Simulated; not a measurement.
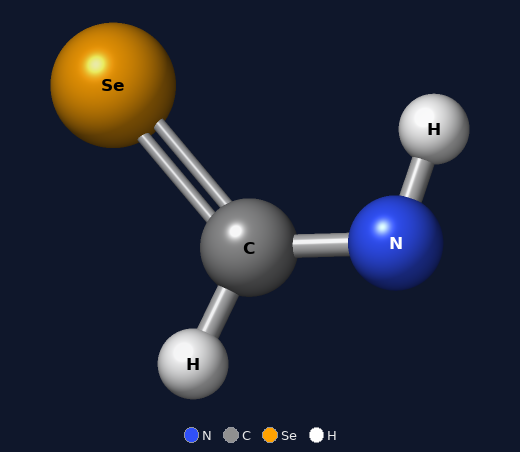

Charge −1, singlet. The geometry was computed by an optimisation with PBE0-D4/def2-TZVPD. No frequency run is at hand to confirm it as a minimum. Method: RKS PBE0-D4/def2-TZVPPD.

What does the calculation give?

The species is CH₂NSe⁻ (`[NH-]C=[Se]`).
- HOMO energy (Kohn–Sham orbital): −0.69 eV

The PBE0-D4/def2-TZVPPD run behind this (5 atoms in its input) took 2.7 s of wall time on 2 threads of Arm Neoverse V1. The host was shared, so the time is rough. The program was a development build.
